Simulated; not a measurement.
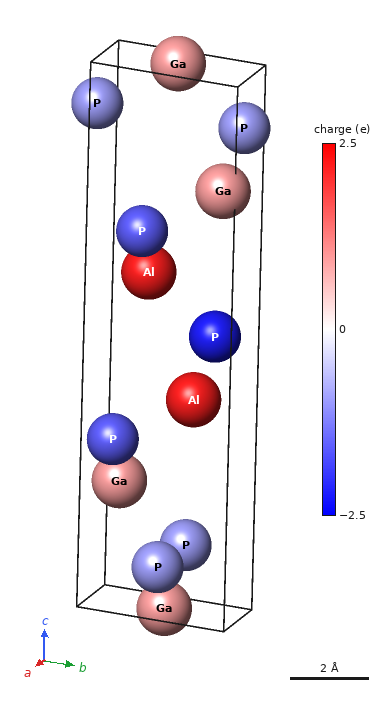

This spheres-only model is shown slightly off an axis. Atoms at the boundary of the cell (the run's own, in a reduced setting) (the box) are drawn once for each face, edge or corner they touch. The atoms of this Al2Ga3P5 cell are coloured by their Bader charge.

The calculation used DFT r2SCAN, scalar-relativistic, plane waves, PAW, with E_cut = 500 eV, k-points about 0.23 Å⁻¹ apart, Gaussian smearing of 0.02 eV, no spin polarisation.

Which atoms are positive and which negative?

Answer. Most positive: Al; most negative: P. Charges: about Al +2.2 e; Ga +0.9 e; P -2.2 to -0.9 e.

Its origin is a structure type filled with these elements by a generator (whether the compound takes this form wasn't checked). Earlier steps of the study, as a rule a relaxation of our own, may have changed the cell and positions, so they can lie some per cent off the listed ones. It went into a calculation with the program.

Run time: the r2SCAN single point behind this (10 atoms in its input) needed 7.8 min on 4 threads of AMD EPYC (Zen 3), with a peak memory of 3.2 GiB. The host was shared with other jobs. The program was a development build.
